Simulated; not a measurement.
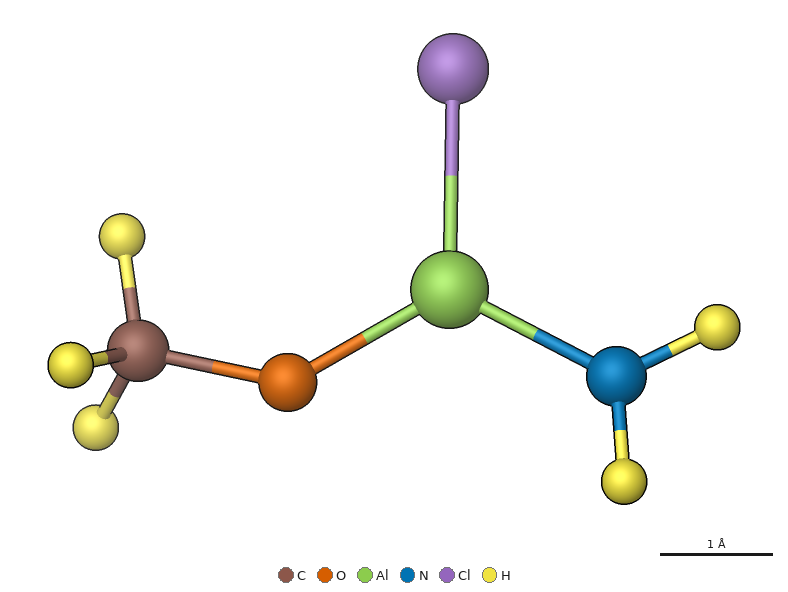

The picture shows the input geometry.

The calculation was set up as follows.

```yaml
crystal:
  periodic: [false, false, false]
  atoms:
    - {symbol: C, position_ang: [-0.787316, 0.426856, 1.764872]}
    - {symbol: O, position_ang: [-0.209122, -0.273904, 0.702183]}
    - {symbol: Al, position_ang: [0.316317, 0.105243, -0.841511]}
    - {symbol: N, position_ang: [1.002195, -1.136510, -1.866588]}
    - {symbol: Cl, position_ang: [0.155822, 2.068525, -1.554654]}
    - {symbol: H, position_ang: [-1.768338, 0.003487, 2.003417]}
    - {symbol: H, position_ang: [-0.156877, 0.342119, 2.655834]}
    - {symbol: H, position_ang: [-0.920342, 1.491599, 1.540487]}
    - {symbol: H, position_ang: [1.336589, -0.978638, -2.801873]}
    - {symbol: H, position_ang: [1.114071, -2.099877, -1.599066]}
basis:
  gaussian: {orbitals: def2-SVP}
hamiltonian: {xc: {name: r2SCAN}, dispersion: d4}
md: {timestep: 2 fs, n_steps: 50, ensemble: nvt_langevin, temperature: 500, initial_velocities: maxwell_boltzmann, friction: 0.01, seed: 776}
```

Command:

```sh
dft run in.yaml --threads 4 --pin off --events-out ev --progress --plain --max-ram 10444MiB
```

Output (its end):

```
mean field -23765.44328146 eV, -873.3639317976 hartree, gradient 1.7e-5 eV, S^2 0.000000; 1 other end points of the search recorded, 0 dependent functions left out
the calculation of the forces begins
reference -23765.44329275 eV, -873.3639322124 hartree; 28, 28 occupied and 75, 75 virtual orbitals, 1151 factors
md step    50: t =   100.00 fs  T =   283.5 K  F+E_penalty+E_count = -23765.49244305 eV  E_kin = 0.366436 eV  (30 SCF iters, 5 dispersion substeps)
Total energy: -23765.49245434 eV, -873.3657388676 hartree
Atom 0 at    -1.243181     0.139225     1.530806 Å, force     0.699307    -1.297506     0.091819 eV/Å
Atom 1 at    -0.577812    -0.496338     0.436872 Å, force    -1.065651     0.184089     1.539217 eV/Å
Atom 2 at     0.079078     0.025857    -0.979524 Å, force     1.720882     0.047592    -2.363716 eV/Å
Atom 3 at     1.079561    -1.145858    -1.996640 Å, force    -1.329972     0.440502     0.095713 eV/Å
Atom 4 at     0.121560     2.065783    -1.723417 Å, force    -0.143288    -0.824796     0.461239 eV/Å
Atom 5 at    -2.337618     0.044592     1.422791 Å, force     0.009991    -0.083848     0.061858 eV/Å
Atom 6 at    -0.915042    -0.417608     2.473909 Å, force    -0.441723     0.962812    -0.806113 eV/Å
Atom 7 at    -0.999298     1.210783     1.545822 Å, force     0.073154     0.103462     0.410140 eV/Å
Atom 8 at     1.143328    -0.813897    -2.978854 Å, force     0.132762    -0.567300     0.668962 eV/Å
Atom 9 at     0.841333    -2.161407    -1.966863 Å, force     0.344539     1.034993    -0.159117 eV/Å
Dipole moment:    -0.282126    -0.259666     0.108058 e Å
```

The calculation finished and met its thresholds.

The run behind this (10 atoms in its input) took 94 s (wall time) on 4 threads of Arm Neoverse V1. The host was shared with other jobs. The program was a development build.
